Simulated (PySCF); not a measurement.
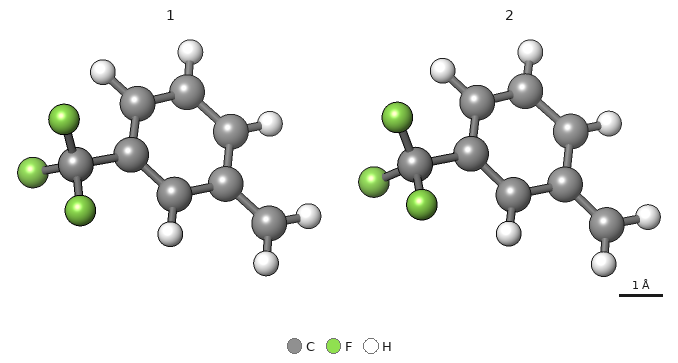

Two geometries of C8H6F3 (charge +1), drawn at one scale. One is the start of a relaxation, the other its converged end. A ball-and-stick model, seen at a tilt.

The calculation used PBE0-D3(BJ)/def2-SVP geometry optimisation, gas phase (PySCF 2.14.0, density-fitted response routines). 

### Which geometry has the lower energy?

Structure 1 is the relaxed one. The start comes from GFN2-xTB. Its atoms were then displaced at random by about 0.01 Å. After 11 geometry steps the energy has fallen by 4.95 kcal/mol. An F atom moves most after the best rigid fit: 0.23 Å. By element the largest moves are F 0.23 Å, H 0.07 Å, C 0.06 Å. Near-neighbour distances that change, for instance: C–H 1.142 → 1.095 Å, C–C 1.420 → 1.376 Å, C–H 1.055 → 1.095 Å, C–C 1.370 → 1.404 Å. Among the angles between lasting bonds that change: C–C–H 117.5° → 120.9°, C–C–H 122.4° → 119.8°, C–C–H 123.6° → 121.4°. The run took 3.1 min on 1 thread of Intel(R) Xeon(R) Platinum 8488C, with other jobs on the host.
